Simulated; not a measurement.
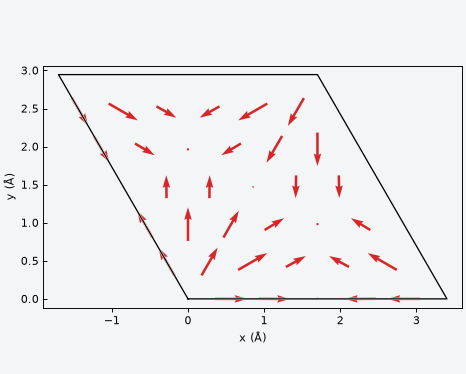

A bilayer of two TaSeS sheets of the 1T type, the upper one turned by 180 degrees about the normal (6 atoms in the cell). The upper layer of a bilayer is slid over the lower one; relaxed at each slide: nothing; the origin of the map has Se6 above S2; the distance between the facing planes is held at 3.22 Å. Places are given modulo a cell vector. The map is drawn in real space over the plane of the slide. The grid has 6 × 6 points; 10 points were computed and 26 follow by symmetry. At a held distance the lowest stacking need not be the one that binds best once the distance relaxes. All numbers below come from DFT PBE+D3(BJ), scalar-relativistic, plane waves, PAW. Settings: cutoff 420 eV, k-mesh 12×12×1, gaussian smearing 0.1 eV, no spin polarisation.

Drawn: arrows along the force (downhill), their lengths compressed, the outline of one cell of the plane.

### The arrows alone are given. Where are the wells?

The arrows converge at (2/6, 4/6) of the cell vectors; (4/6, 2/6) of the cell vectors (read from the interpolated surface).

The energy map of the same scan:

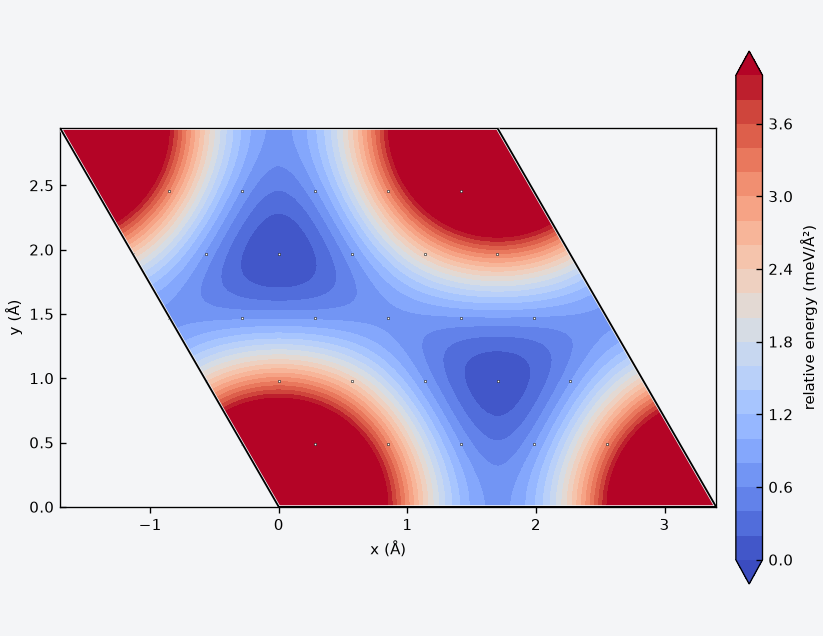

Energies are in meV/Å², from the lowest grid point; between grid points the surface is interpolated.

Run time: the run behind this (6 atoms in its input) took 5.2 min (wall time) on one thread of Arm Neoverse V1. Launch command: `dft run input.yaml --threads 1 --pin off --max-ram 3072MiB --backend cpu --events-out ev --progress --plain --runs-dir out`. The host was shared with other jobs. The program was a development build.
